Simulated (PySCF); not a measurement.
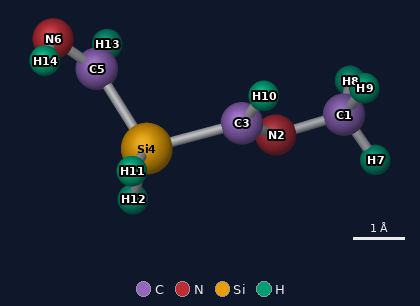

Figure 1. The starting structure (ball-and-stick view, seen at a tilt; atoms are numbered from 1 in the order of the input). Bond lengths as drawn: C–H 1.07 to 1.14 Å, C–N 1.25 to 1.40 Å, C–Si 1.89 to 1.93 Å, H–N 1.01 Å and H–Si 1.44 to 1.45 Å.

## Geometry relaxation of C3H8N2Si

System: C3H8N2Si.
Method: PBE0-D3(BJ)/def2-SVP geometry optimisation, gas phase (PySCF 2.14.0).

It belongs to a series of runs on one base structure; here: H on Si replaced by CH=NMe.

Log:
```
step   0  E = -517.41470014  max force = 0.036827
step   1  E = -517.42100730  max force = 0.005158
step   2  E = -517.42104901  max force = 0.002879
step   3  E = -517.42120388  max force = 0.000620
step   4  E = -517.42121181  max force = 0.000359
optimisation converged
```

Trajectory as extended XYZ (Å, eV, eV/Å), 5 frames, from step=0 to step=4:
```
14
Properties=species:S:1:pos:R:3:forces:R:3 step=0 energy=-14079.57114
C    -2.7605    0.0579    0.1988   -0.6328   1.8937  -0.3484
N    -1.4701   -0.2212   -0.2696    0.1218  -1.2095  -0.2855
C    -0.5921    0.6669   -0.3091    1.7448   0.4342  -0.3531
Si    1.1979    0.2187   -0.8871   -1.2759   0.0341   1.0631
C     2.2194   -0.0256    0.6835    0.1009   0.4333  -0.4684
N     3.2526    0.6023    1.0550    0.3708  -0.2390   1.0116
H    -3.4753   -0.1687   -0.6003   -0.2760  -0.1349  -0.0316
H    -2.9837   -0.5607    1.0389   -0.3719  -0.8437   0.9309
H    -2.9182    1.1395    0.5103    0.1110  -0.6525  -0.1937
H    -0.7884    1.7008    0.0358   -0.1586   0.2930   0.0851
H     1.7145    1.3395   -1.6370    0.5314   0.7156  -0.5732
H     1.1688   -1.0300   -1.6324   -0.0207  -0.5478  -0.4648
H     1.8712   -0.7857    1.3790   -0.2810  -0.5966   0.3504
H     3.5567    1.3311    0.4265    0.0363   0.4201  -0.7225
14
Properties=species:S:1:pos:R:3:forces:R:3 step=1 energy=-14079.74277
C    -2.7464    0.2208    0.1321    0.0643  -0.2652   0.1850
N    -1.4354   -0.1080   -0.3548    0.0327  -0.0004  -0.0347
C    -0.5490    0.8006   -0.4099    0.0159   0.0292   0.0131
Si    1.2066    0.3758   -0.9854   -0.0542   0.0837  -0.1281
C     2.2926    0.1168    0.5529   -0.1449  -0.1427   0.1005
N     3.3367    0.7506    0.9044    0.1330   0.1438  -0.1156
H    -3.4940   -0.0262   -0.6378   -0.0053   0.0048  -0.0318
H    -2.9814   -0.4253    1.0031    0.0547   0.1386  -0.1796
H    -2.8589    1.2785    0.4280   -0.0407   0.1312   0.0300
H    -0.7814    1.8413   -0.0781    0.0135  -0.0111  -0.0147
H     1.8041    1.5136   -1.7675   -0.0557  -0.0662   0.0776
H     1.1636   -0.8619   -1.8175    0.0043   0.0059   0.0314
H     1.9471   -0.6788    1.2473    0.0563   0.0467  -0.0225
H     3.5857    1.4683    0.2056   -0.0740  -0.0983   0.0895
14
Properties=species:S:1:pos:R:3:forces:R:3 step=2 energy=-14079.74390
C    -2.7294    0.2150    0.1269   -0.0187  -0.0355   0.0406
N    -1.4139   -0.0896   -0.3590   -0.1090   0.0541   0.0560
C    -0.5422    0.8325   -0.3999    0.1265  -0.0328  -0.0790
Si    1.1989    0.3770   -0.9713   -0.0565  -0.0280  -0.0141
C     2.2791    0.0979    0.5697   -0.0815   0.0678  -0.1480
N     3.3283    0.7507    0.8707    0.0618   0.0020   0.1111
H    -3.4681   -0.0355   -0.6516   -0.0096   0.0102  -0.0020
H    -2.9569   -0.4400    0.9850    0.0026   0.0212  -0.0173
H    -2.8643    1.2722    0.4330   -0.0026  -0.0150  -0.0106
H    -0.7728    1.8721   -0.0654   -0.0470  -0.0398   0.0044
H     1.8116    1.5049   -1.7445    0.0412  -0.0054   0.0371
H     1.1386   -0.8600   -1.8011   -0.0164   0.0067  -0.0031
H     1.9503   -0.6898    1.2780    0.0901   0.0296   0.0032
H     3.5305    1.4588    0.1521    0.0190  -0.0352   0.0219
14
Properties=species:S:1:pos:R:3:forces:R:3 step=3 energy=-14079.74811
C    -2.7377    0.2192    0.1335    0.0006   0.0309  -0.0280
N    -1.4273   -0.0990   -0.3575   -0.0227  -0.0020   0.0209
C    -0.5464    0.8142   -0.4088    0.0067   0.0159  -0.0064
Si    1.1983    0.3744   -0.9799    0.0075  -0.0138   0.0011
C     2.2872    0.1066    0.5587   -0.0139  -0.0163   0.0019
N     3.3356    0.7506    0.8839   -0.0090  -0.0048   0.0014
H    -3.4822   -0.0294   -0.6404   -0.0035   0.0069   0.0051
H    -2.9663   -0.4270    0.9955   -0.0056  -0.0176   0.0283
H    -2.8638    1.2802    0.4329    0.0080  -0.0319  -0.0132
H    -0.7792    1.8533   -0.0762   -0.0043   0.0057   0.0022
H     1.8050    1.5077   -1.7469    0.0174   0.0167   0.0002
H     1.1478   -0.8619   -1.8108   -0.0014  -0.0057   0.0024
H     1.9663   -0.6885    1.2605    0.0025  -0.0123   0.0040
H     3.5525    1.4655    0.1782    0.0176   0.0283  -0.0199
14
Properties=species:S:1:pos:R:3:forces:R:3 step=4 energy=-14079.74833
C    -2.7415    0.2208    0.1340    0.0139  -0.0015   0.0011
N    -1.4302   -0.1002   -0.3525    0.0085  -0.0066  -0.0133
C    -0.5470    0.8112   -0.4051   -0.0178   0.0087   0.0068
Si    1.1990    0.3730   -0.9781   -0.0138  -0.0185   0.0070
C     2.2913    0.1032    0.5572    0.0041   0.0122  -0.0167
N     3.3381    0.7532    0.8760   -0.0015  -0.0114   0.0089
H    -3.4855   -0.0288   -0.6401    0.0027   0.0001   0.0008
H    -2.9729   -0.4216    0.9992   -0.0004  -0.0019   0.0036
H    -2.8658    1.2823    0.4280   -0.0017   0.0059   0.0029
H    -0.7796    1.8504   -0.0720    0.0027   0.0081  -0.0076
H     1.8075    1.5093   -1.7412    0.0018   0.0025   0.0063
H     1.1491   -0.8619   -1.8114   -0.0038  -0.0008  -0.0013
H     1.9774   -0.6952    1.2591    0.0117   0.0030   0.0024
H     3.5497    1.4701    0.1696   -0.0063   0.0004  -0.0009
```

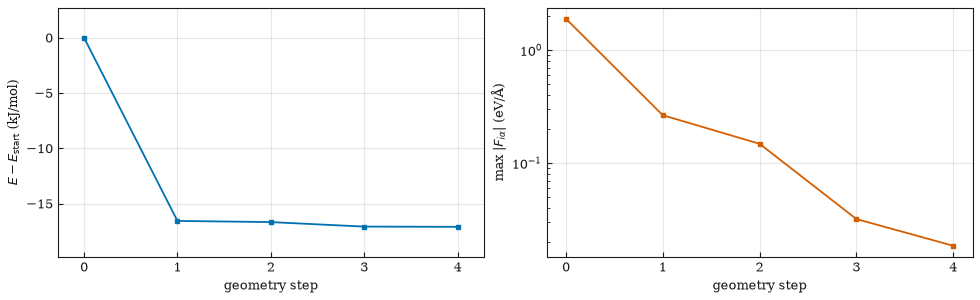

Figure 2. Progress of the relaxation, step by step (steps are counted from 0).

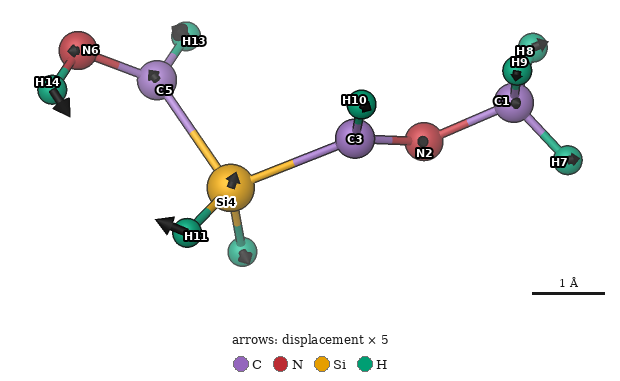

Figure 3. The starting structure with the displacements as black arrows, magnified 5 times (ball-and-stick view, seen at a tilt). The two geometries are laid on each other by the best rigid fit. The energy falls by 17.1 kJ/mol in 4 geometry steps. Largest force component: 1.9 eV/Å at the start, 0.018 eV/Å at the end. H11 moves most after the best rigid fit: 0.098 Å. Largest moves by element: H 0.098 Å, Si 0.049 Å, C 0.040 Å, N 0.034 Å. Distances before and after: Si4–H11 1.444 → 1.498 Å, C3–Si4 1.934 → 1.889 Å, Si4–H12 1.455 → 1.491 Å, C1–H8 1.067 → 1.102 Å. Among the angles that change: C5–N6–H14 114.9° → 110.7°, C5–Si4–H11 109.8° → 106.6°, H11–Si4–H12 114.0° → 110.9°. (Atoms are counted from 1 in the order of the input.)

The run was set up as follows.

The input:
```
{"job": {"xc": "PBE0", "basis": "def2-SVP", "d3": "d3bj", "grid": 1, "shake": 0.01, "kind": "geom"}, "charge": 0, "multiplicity": 1}
C     -2.760520     0.057920     0.198800
N     -1.470130    -0.221200    -0.269560
C     -0.592100     0.666880    -0.309150
Si     1.197900     0.218710    -0.887050
C      2.219370    -0.025560     0.683520
N      3.252580     0.602280     1.054980
H     -3.475260    -0.168690    -0.600340
H     -2.983690    -0.560660     1.038850
H     -2.918230     1.139470     0.510310
H     -0.788380     1.700840     0.035810
H      1.714510     1.339460    -1.637020
H      1.168850    -1.029960    -1.632420
H      1.871220    -0.785670     1.378980
H      3.556730     1.331140     0.426540
```

The first line tells a small driver script what to run in PySCF; the rest is the geometry in Å.

Command:
```bash
OMP_NUM_THREADS=1 python <driver script> task.json out
```

Key numbers:

```csv
quantity,value
outcome,converged
total energy,−517.421212 hartree
dipole moment,2.43 D
point group,C1
hardware,"1 CPU thread, shared host"
wall time,28 s
peak memory,0.53 GiB
```

Hardware used: one thread of Arm Neoverse V2. The machine was shared with other jobs.
